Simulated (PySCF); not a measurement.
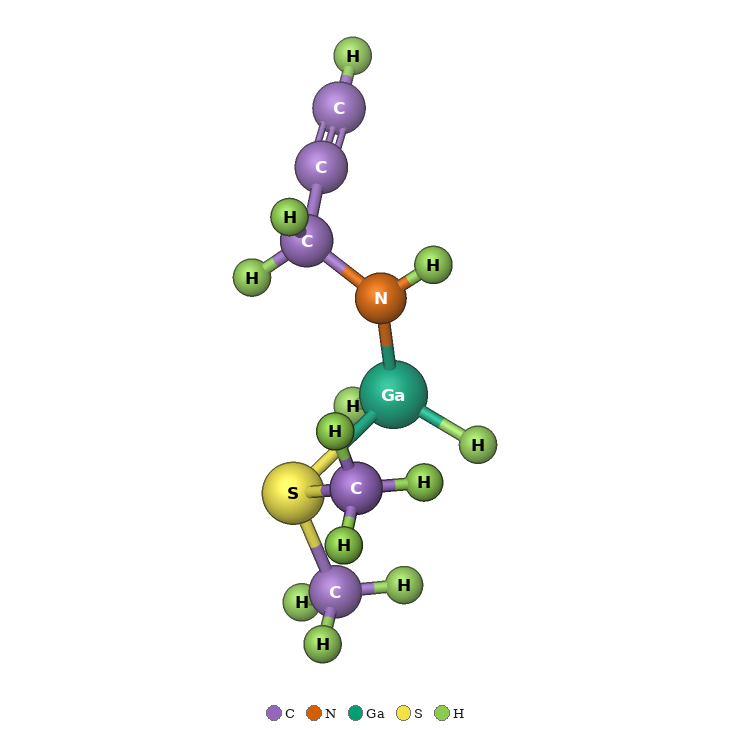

A ball-and-stick model of a molecule.

Computed geometry: GFN2-xTB optimisation. No frequency run is at hand to confirm it as a minimum.

Count the atoms of each element.

Answer. C5H12GaNS, 20 atoms: 5 carbon, 12 hydrogen, 1 gallium, 1 nitrogen and 1 sulfur.

What is its SMILES?

Answer. C#CC[NH][GaH2-][S+](C)C

More results for the same structure follow; atom numbers are the same in all pictures, views and colours differ.

Geometry

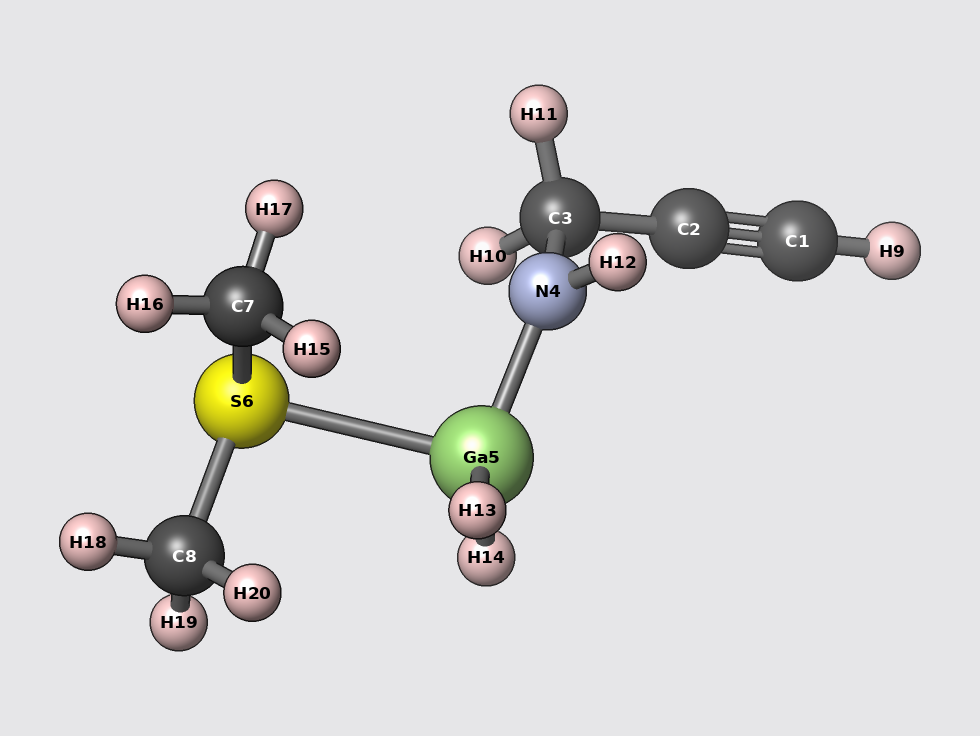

Atoms carry their numbers in the input. No frequency run is at hand to confirm it as a minimum.

Which atoms are bonded, and how long are the bonds? Leave out bonds to hydrogen.

```csv
bond,length (Å)
C1–C2,1.197
C2–C3,1.454
C3–N4,1.466
N4–Ga5,1.839
Ga5–S6,2.535
S6–C7,1.811
S6–C8,1.815
```

NMR shielding

The questions are on isotropic NMR shieldings of the H atoms. No frequency run is at hand to confirm it as a minimum. Properties computed with GIAO PBE0/pcSseg-1 NMR shielding, non-relativistic, gas phase (PySCF 2.14.0).

List the isotropic NMR shieldings of the H atoms.

```tsv
atom	σ (ppm)
H9	30.05
H10	28.13
H11	27.74
H12	31.04
H13	27.41
H14	26.69
H15	29.18
H16	29.71
H17	29.18
H18	29.76
H19	29.57
H20	29.31
```

Charges

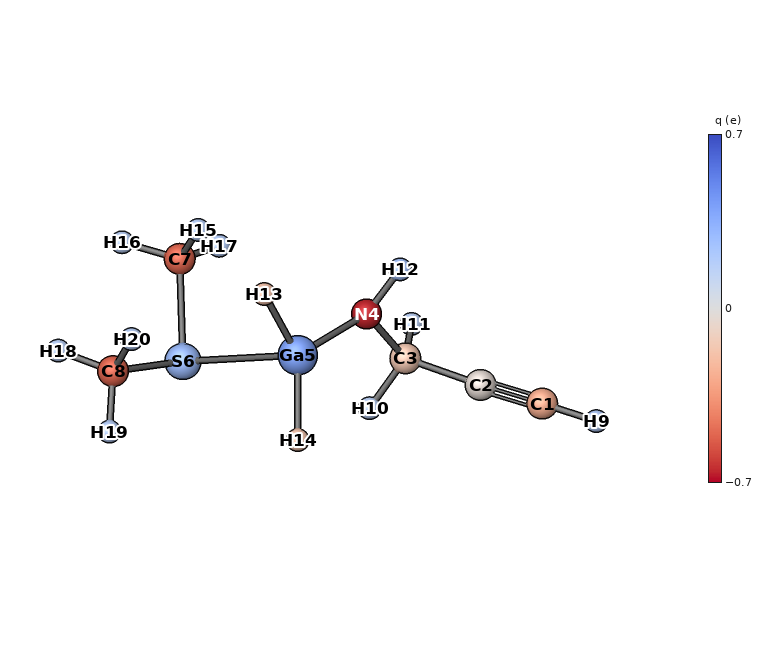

Atoms are coloured by their IAO charges. No frequency run is at hand to confirm it as a minimum. Method: PBE0/pcSseg-1, gas phase (PySCF 2.14.0).

Give the IAO charges atom by atom.

```
atom  value (e)
  C1      −0.26
  C2      −0.03
  C3      −0.15
  N4      −0.65
 Ga5       0.39
  S6       0.28
  C7      −0.50
  C8      −0.50
  H9       0.20
 H10       0.15
 H11       0.15
 H12       0.24
 H13      −0.17
 H14      −0.17
 H15       0.17
 H16       0.16
 H17       0.18
 H18       0.16
 H19       0.18
 H20       0.17
```

Electronic properties

No frequency run is at hand to confirm it as a minimum. Method: PBE0/pcSseg-1, gas phase (PySCF 2.14.0).

Computed properties:

- dipole moment: 4.00 D
- HOMO energy (Kohn–Sham orbital): −6.10 eV
- LUMO energy (Kohn–Sham orbital): 0.22 eV
- HOMO–LUMO gap: 6.32 eV

Quadrupole coupling

No frequency run is at hand to confirm it as a minimum. Electric field gradients from the ground-state density, PBE0/pcSseg-1 (PySCF 2.14.0), non-relativistic apart from any core potentials.

Give the largest field-gradient component, the quadrupole coupling constant and the asymmetry for 14N at N4 (Q = 20.44 mb), 69Ga at Ga5 (Q = 171 mb), 33S at S6 (Q = −67.81 mb), 2H at H9 (Q = 2.86 mb), 2H at H10 (Q = 2.86 mb), 2H at H11 (Q = 2.86 mb), 2H at H12 (Q = 2.86 mb).

```json
{"atom": "N4", "V_zz (a.u.)": "−1.082", "e²qQ/h (MHz)": "−5.20", "η": "0.48"}
{"atom": "Ga5", "V_zz (a.u.)": "2.589", "e²qQ/h (MHz)": "104.0", "η": "0.23"}
{"atom": "S6", "V_zz (a.u.)": "−2.368", "e²qQ/h (MHz)": "37.7", "η": "0.74"}
{"atom": "H9", "V_zz (a.u.)": "0.398", "e²qQ/h (MHz)": "0.267", "η": "0.00"}
{"atom": "H10", "V_zz (a.u.)": "0.286", "e²qQ/h (MHz)": "0.192", "η": "0.05"}
{"atom": "H11", "V_zz (a.u.)": "0.283", "e²qQ/h (MHz)": "0.190", "η": "0.02"}
{"atom": "H12", "V_zz (a.u.)": "0.404", "e²qQ/h (MHz)": "0.272", "η": "0.19"}
```

The geometry is semi-empirical. Around Ga such bond lengths and angles can be off by a tenth of an ångström or more and by several degrees, and values that hang on the shape move with them.

Time and hardware: the PBE0/pcSseg-1 NMR shielding run behind this (20 atoms in its input) needed 95 s (wall time) on one thread of Arm Neoverse N1, with a peak memory of 0.96 GiB. The host was shared with other jobs, which can slow a run.
